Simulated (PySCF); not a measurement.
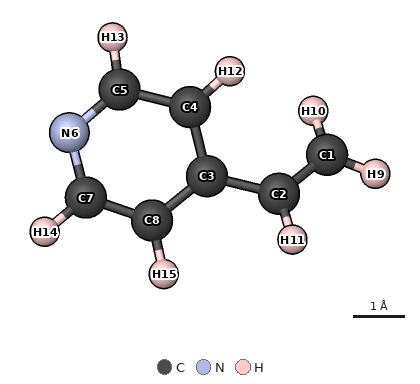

The input geometry (ball-and-stick view, seen on its broad side; atoms are numbered from 1 in the order of the input). Bond lengths as drawn: C–C 1.35 to 1.46 Å, C–H 1.04 to 1.10 Å and C–N 1.31 to 1.32 Å.

# C$_{7}$H$_{7}$N: NMR shielding calculation

The run: NMR shielding calculation of C$_{7}$H$_{7}$N (4-vinylpyridine), SMILES C=Cc1ccncc1. Method and program: GIAO PBE0/pcSseg-1 NMR shielding, non-relativistic, gas phase (PySCF 2.14.0).

The geometry comes from this level: GFN2-xTB, MD frame at 7632 fs, 300 K. Figures and captions count atoms from 1; the log counts them from 0 in places.

**Input file**
```
{"job": {"kind": "nmr", "xc": "PBE0", "basis": "pcSseg-1", "pop": false}, "charge": 0, "multiplicity": 1}
C      2.699997     0.595952    -7.421272
C      1.464043     0.105957    -7.193988
C      0.256858     0.922960    -7.060813
C      0.398980     2.207147    -6.507821
C     -0.754852     3.059828    -6.513335
N     -1.969952     2.677344    -6.801163
C     -2.105290     1.440789    -7.242750
C     -1.032946     0.590241    -7.461497
H      3.479558    -0.038876    -7.669248
H      2.844866     1.641300    -7.682145
H      1.310161    -0.949239    -7.002539
H      1.344720     2.484893    -6.106613
H     -0.510744     4.047730    -6.276873
H     -3.137365     1.068509    -7.238440
H     -1.188548    -0.428053    -7.795220
```

The first line tells a small driver script what to run in PySCF; the rest is the geometry in Å.

Run as:
```bash
OMP_NUM_THREADS=1 python <driver script> task.json out
```

**What the program printed**
```
coarse grid: 13008 points
cycle   1  E = -325.1514693979  dE =  1.383e+00  |g| = 3.421e-01  |ddm| = 3.750e+00
cycle   2  E = -325.1527854051  dE = -1.316e-03  |g| = 3.657e-01  |ddm| = 8.308e-01
cycle   3  E = -325.1825599845  dE = -2.977e-02  |g| = 8.473e-02  |ddm| = 4.045e-01
cycle   4  E = -325.1837750846  dE = -1.215e-03  |g| = 3.896e-02  |ddm| = 9.814e-02
cycle   5  E = -325.1841290175  dE = -3.539e-04  |g| = 1.309e-02  |ddm| = 5.367e-02
cycle   6  E = -325.1841737455  dE = -4.473e-05  |g| = 3.008e-03  |ddm| = 1.383e-02
cycle   7  E = -325.1841757725  dE = -2.027e-06  |g| = 5.041e-04  |ddm| = 2.493e-03
final grid: 127056 points
cycle   8  E = -325.2306416559  dE = -4.098e-05  |g| = 7.091e-03  |ddm| = 4.398e-02
cycle   9  E = -325.2306425453  dE = -8.894e-07  |g| = 7.062e-03  |ddm| = 1.496e-02
cycle  10  E = -325.2306546320  dE = -1.209e-05  |g| = 1.232e-03  |ddm| = 7.364e-03
cycle  11  E = -325.2306549650  dE = -3.330e-07  |g| = 3.389e-04  |ddm| = 1.410e-03
cycle  12  E = -325.2306549907  dE = -2.566e-08  |g| = 1.190e-04  |ddm| = 4.421e-04
cycle  13  E = -325.2306549941  dE = -3.437e-09  |g| = 2.953e-05  |ddm| = 1.224e-04
cycle  14  E = -325.2306549943  dE = -2.009e-10  |g| = 1.032e-05  |ddm| = 3.643e-05
```

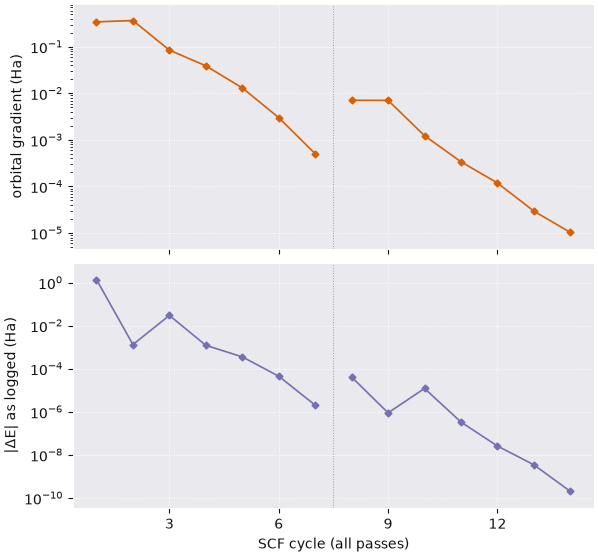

Convergence of the self-consistent field: orbital gradient and size of the energy change against the SCF cycle. The dotted line marks the change from a coarse to the final integration grid. The first 7 cycles use a coarse grid, the final grid takes over at cycle 8, and the field converges after 14 cycles in all.

```
converged SCF energy = -325.2306549943

GIAO shielding tensors (ppm)
atom      isotropic    diamagn.    paramagn.     s11        s22        s33       span
  0 C       56.026     236.593    -180.567    -51.029     52.780    166.328    217.358
  1 C       34.505     258.370    -223.865    -85.417     37.443    151.489    236.906
  2 C       30.500     261.742    -231.242    -77.557     -5.909    174.967    252.524
  3 C       49.733     258.325    -208.592    -72.622     55.953    165.867    238.489
  4 C       30.378     252.402    -222.024    -82.132     20.640    152.627    234.759
  5 N      -75.359     332.602    -407.961   -385.314   -156.732    315.969    701.283
  6 C       34.114     264.512    -230.398    -69.511     26.128    145.724    215.235
  7 C       64.295     262.046    -197.751    -34.609     53.768    173.726    208.335
  8 H       26.347      26.085       0.262     23.986     25.555     29.501      5.516
  9 H       25.525      23.640       1.885     22.191     24.234     30.151      7.960
 10 H       24.186      34.827     -10.641     21.373     23.439     27.746      6.372
 11 H       23.859      40.298     -16.440     20.338     21.790     29.448      9.109
 12 H       23.169      33.173     -10.003     19.427     21.314     28.766      9.339
 13 H       22.707      29.689      -6.983     18.536     23.196     26.389      7.853
 14 H       24.677      31.964      -7.287     21.355     23.973     28.703      7.348
```

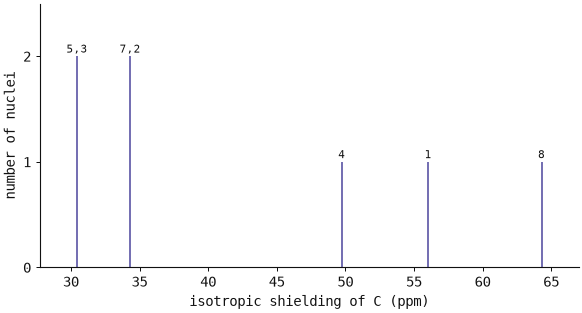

Isotropic shieldings of the carbon nuclei in this fixed geometry, labelled by atom number; shielding grows to the right, so chemical shift grows to the left. The least shielded is C5 (30.4 ppm), the most shielded C8 (64.3 ppm).

**Summary**

```json
{"quantity": "outcome", "value": "converged"}
{"quantity": "total energy", "value": "−325.230655 hartree"}
{"quantity": "HOMO", "value": "−7.19 eV"}
{"quantity": "LUMO", "value": "−1.47 eV"}
{"quantity": "dipole moment", "value": "2.54 D"}
{"quantity": "isotropic shielding, C", "value": "30.4 to 64.3 ppm"}
{"quantity": "isotropic shielding, N", "value": "−75.4 ppm"}
{"quantity": "isotropic shielding, H", "value": "22.7 to 26.3 ppm"}
{"quantity": "hardware", "value": "1 CPU thread, shared host"}
{"quantity": "wall time", "value": "16 s"}
{"quantity": "peak memory", "value": "0.79 GiB"}
```

Hardware: one thread of AMD EPYC 7B13. The machine was shared with other jobs.
